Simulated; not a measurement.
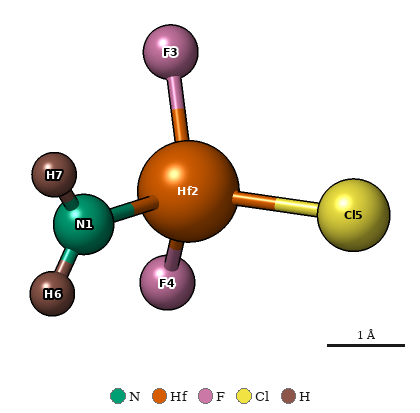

The structure (ball-and-stick view, seen at a tilt; atoms are numbered from 1 in the order of the input). Sticks mark near contacts. Bond lengths as drawn: Cl–Hf 2.36 Å, F–Hf 1.90 Å, Hf–N 2.01 Å and H–N 1.01 Å.

**HfNH₂ClF₂ (charge +1): single-point calculation**

HfNH₂ClF₂, charge +1, multiplicity 2, computed with LC-wPBE/def2-SVP, UKS, core potentials def2-SVP.

The geometry is that of the parent species in another charge or spin state. The geometry comes from this level: PBE0-D4/def2-TZVP.

**What the program printed**
```
Functional definition: LC-wPBE
  name "LC-wPBE"
  parameter omega = 0.4/bohr
  exchange = pbe_x_sr(omega) + exact_x_lr(omega)
  correlation = pbe_c
  with omega = 0.15/bohr from the input
1093 factors; their error is unknown
118 factors; integrals over basis functions are off by at most 6.4e-6 eV
mean field evaluation 1: about -20742.3431 eV, gradient 7.6e1 eV
mean field evaluation 2: about -20617.1998 eV, gradient 2.0e2 eV
mean field evaluation 4: about -20760.4977 eV, gradient 3.0e1 eV
mean field evaluation 8: about -20765.3044 eV, gradient 6.2e-1 eV
mean field evaluation 16: about -20765.2171 eV, gradient 7.8e-3 eV
mean field evaluation 32: about -20765.2172 eV, gradient 5.6e-5 eV
mean field -20765.21715339 eV, -763.1076552175 hartree, gradient 2.0e-5 eV, S^2 0.758070; 4 other end points of the search recorded, 0 dependent functions left out
reference -20765.21715349 eV, -763.1076552210 hartree; 28, 27 occupied and 74, 75 virtual orbitals, 1093 factors
Total energy: -20765.21715349 eV, -763.1076552210 hartree
```

This output came from the following input.

**Input file**
```yaml
crystal:
  periodic: [false, false, false]
  atoms:
    - {symbol: N, position_ang: [1.203200, 0.016300, 0.364800]}
    - {symbol: Hf, position_ang: [-0.738700, -0.077000, -0.136900]}
    - {symbol: F, position_ang: [-1.733200, 0.583000, 1.341700]}
    - {symbol: F, position_ang: [-1.121700, -1.888800, -0.563100]}
    - {symbol: Cl, position_ang: [-1.155000, 1.274500, -2.023700]}
    - {symbol: H, position_ang: [1.930200, -0.594300, 0.017300]}
    - {symbol: H, position_ang: [1.615000, 0.686300, 0.999900]}
basis:
  gaussian: {orbitals: def2-SVP}
total_charge: 1
magnetization: {spin_polarized: true, initial_magnetization: 1}
hamiltonian: {xc: {name: LC-wPBE, parameters: {omega: 0.15/bohr}}}
```

Command:
```bash
dft run job.yaml --threads 1 --pin off --max-ram 2610MiB --events-out events.jsonl --progress --plain --runs-dir runs
```

**Results in brief**

```json
{"quantity": "outcome", "value": "converged"}
{"quantity": "total energy", "value": "−763.107655 hartree"}
{"quantity": "basis functions", "value": "102"}
{"quantity": "⟨S²⟩", "value": "0.758"}
{"quantity": "SCF solution under orbital rotations", "value": "stable"}
{"quantity": "hardware", "value": "1 thread of Intel Xeon (Granite Rapids), 192 GiB of memory available, shared host"}
{"quantity": "wall time", "value": "15 s"}
{"quantity": "peak memory", "value": "0.27 GiB"}
```
